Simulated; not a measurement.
**B2 (SMILES B#B) at 6 levels**

Aim: a comparison of 6 runs (U-r2SCAN/3-21G, U-wB97M-V/6-31G, UB2PLYP/6-31G, UBLYP/3-21G, UPBE/6-31G, USVWN5/6-31G) of B2. 

The results are computed with an electronic-structure code.

45 further runs of the same task are left out: 2 that didn't finish, 43 set aside as unsound or not needed.

### 1 The molecule

B2 has 2 atoms, charge 0, and is taken as a triplet. As SMILES, `B#B`. The B2–B1 distance was set to 3.513 Å, away from the relaxed value.

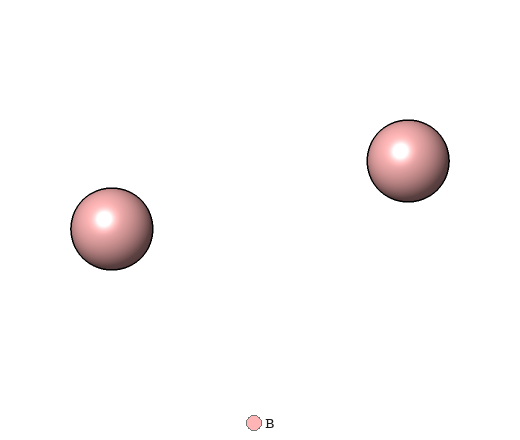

The structure, seen from a chosen angle (boron pink).

### 2 The energy at U-r2SCAN/3-21G (run 1)

The input, job.yaml:

```yaml
basis:
  gaussian: {orbitals: 3-21G.json}
crystal:
  periodic: [false, false, false]
  atoms:
    - {symbol: B, position_ang: [0.000000, 0.000000, -2.107680]}
    - {symbol: B, position_ang: [0.000000, 0.000000, 1.405120]}
magnetization: {spin_polarized: true, initial_magnetization: 2}
accuracy: high
hamiltonian: {xc: r2scan}
```

The basis set 3-21G is read from a file made from the Basis Set Exchange's data (not shown).

The run is started by

```bash
$ dft run job.yaml --threads 1 --pin off --max-ram 2610MiB --events-out events.jsonl --progress --plain --runs-dir runs
```

Output:

```text
Warning: RAYON_NUM_THREADS=1 ignored (pool sized by the plan → 1); use --threads N
Functional definition: r2SCAN
  name "r2SCAN"
  parameter k0 = 0.174
  parameter k1 = 0.065
  parameter a1 = 4.9479
  exchange = r2scan_x(k0 = k0, k1 = k1, a1 = a1)
  correlation = r2scan_c
377 factors; integrals over basis functions are off by at most 2.0e-9 eV
mean field evaluation 1: about -1333.3228 eV, gradient 1.2e0 eV
mean field evaluation 2: about -1333.3400 eV, gradient 3.5e-1 eV
mean field evaluation 4: about -1333.3436 eV, gradient 1.3e-1 eV
mean field evaluation 8: about -1333.3443 eV, gradient 2.2e-2 eV
mean field evaluation 16: about -1333.3444 eV, gradient 9.8e-7 eV
mean field evaluation 32: about -1332.9982 eV, gradient 2.5e-2 eV
mean field evaluation 64: about -1333.0554 eV, gradient 9.4e-2 eV
mean field evaluation 96: about -1333.1207 eV, gradient 8.9e-1 eV
mean field evaluation 128: about -1333.3318 eV, gradient 9.3e-2 eV
mean field -1333.34435537 eV, -48.9995012866 hartree, gradient 5.9e-8 eV, S^2 2.003187; 15 other end points of the search recorded, 0 dependent functions left out
reference -1333.34435675 eV, -48.9995013372 hartree; 6, 4 occupied and 12, 14 virtual orbitals, 377 factors
Total energy: -1333.34435675 eV, -48.9995013372 hartree
```

It took 19 s on 1 thread of Arm Neoverse N1, shared host; peak memory 0.14 GiB.

### 3 The energy at U-wB97M-V/6-31G (run 2)

The input, molecule.yaml:

```yaml
crystal:
  periodic: [false, false, false]
  atoms:
    - {symbol: B, position_ang: [0.000000, 0.000000, -2.107680]}
    - {symbol: B, position_ang: [0.000000, 0.000000, 1.405120]}
basis:
  gaussian:
    orbitals: 6-31G
magnetization:
  spin_polarized: true
  initial_magnetization: 2
hamiltonian:
  xc: {name: wB97M-V}
accuracy: high
```

The run is started by

```bash
$ dft run molecule.yaml --threads 1 --pin off --max-ram 2610MiB --events-out events.jsonl --progress --plain --runs-dir runs
```

Output, shortened:

```text
Warning: RAYON_NUM_THREADS=1 ignored (pool sized by the plan → 1); use --threads N
Functional definition: wB97M-V
  name "wB97M-V"
[...]
  gx(w, u) = 1 - cx + cx01*u + cx10*w
  gss(w, u) = css00 + css04*u^4 + css10*w + css20*w^2 + css43*w^4*u^3
  gos(w, u) = cos00 + cos10*w + (cos20 + cos21*u)*w^2 + (cos60 + cos61*u)*w^6
[...]
      + integral(e_c_pw_mod_opposite_spin*gos(b97_w_opposite, b97_u_opposite)) + vv10(b, c)
407 factors; integrals over basis functions are off by at most 1.7e-9 eV
173 factors; integrals over basis functions are off by at most 1.8e-9 eV
[...]
mean field -1340.99261760 eV, -49.2805697395 hartree, gradient 3.4e-9 eV, S^2 2.001250; 6 other end points of the search recorded, 0 dependent functions left out
reference -1340.99262054 eV, -49.2805698475 hartree; 6, 4 occupied and 12, 14 virtual orbitals, 407 factors
Total energy: -1340.99262054 eV, -49.2805698475 hartree
```

Run time: 38 s. Hardware: 1 thread of Arm Neoverse N1, shared host; peak memory 0.26 GiB.

Runs 3 to 5 aren't shown in full; the table further down has their settings and results.

### 4 A single-point energy at USVWN5/6-31G (run 6)

The input, in.yaml:

```yaml
basis:
  gaussian: {orbitals: 6-31G}
crystal:
  periodic: [false, false, false]
  atoms:
    - {symbol: B, position_ang: [0.000000, 0.000000, -2.107680]}
    - {symbol: B, position_ang: [0.000000, 0.000000, 1.405120]}
magnetization: {spin_polarized: true, initial_magnetization: 2}
hamiltonian: {xc: {name: SVWN5}}
accuracy: high
```

The run is started by

```bash
$ dft run in.yaml --threads 1 --pin off --max-ram 2610MiB --events-out events.jsonl --progress --plain --runs-dir runs
```

Output:

```text
Warning: RAYON_NUM_THREADS=1 ignored (pool sized by the plan → 1); use --threads N
Functional definition: SVWN5
  name "SVWN5"
  exchange = slater_x
  correlation = vwn5_c
407 factors; integrals over basis functions are off by at most 1.7e-9 eV
mean field evaluation 1: about -1325.4939 eV, gradient 1.5e0 eV
mean field evaluation 2: about -1325.5140 eV, gradient 6.1e-1 eV
mean field evaluation 4: about -1325.5170 eV, gradient 3.4e-2 eV
mean field evaluation 8: about -1325.5170 eV, gradient 3.3e-4 eV
mean field evaluation 16: about -1325.5170 eV, gradient 3.7e-8 eV
mean field evaluation 32: about -1325.2129 eV, gradient 7.9e-4 eV
mean field evaluation 64: about -1325.4868 eV, gradient 6.5e-1 eV
mean field evaluation 96: about -1325.2129 eV, gradient 8.0e-4 eV
mean field evaluation 128: about -1325.0024 eV, gradient 4.4e-1 eV
mean field -1325.51699118 eV, -48.7118509581 hartree, gradient 7.3e-9 eV, S^2 2.000688; 15 other end points of the search recorded, 0 dependent functions left out
reference -1325.51699330 eV, -48.7118510362 hartree; 6, 4 occupied and 12, 14 virtual orbitals, 407 factors
Total energy: -1325.51699330 eV, -48.7118510362 hartree
```

It took 3.6 s on 1 thread of Arm Neoverse N1, shared host.

### 5 All runs side by side

```csv
run,level,frozen core orbitals,energy (Eh),⟨S²⟩,wall time
1,U-r2SCAN/3-21G,–,-48.999501,2.003,19 s
2,U-wB97M-V/6-31G,–,-49.280570,2.001,38 s
3,UB2PLYP/6-31G,2,-49.238720,2.002,8.1 s
4,UBLYP/3-21G,–,-49.025715,2.001,6.3 s
5,UPBE/6-31G,–,-49.219761,2.001,6 s
6,USVWN5/6-31G,–,-48.711851,2.001,3.6 s
```

### 6 Results

| quantity | value |
| --- | --- |
| run 6: total energy | -48.71185 Eh |
| run 6: ⟨S²⟩ | 2.001 |

Totals of different functionals can't be ranked against each other. All runs together took 81 s, the longest 38 s.
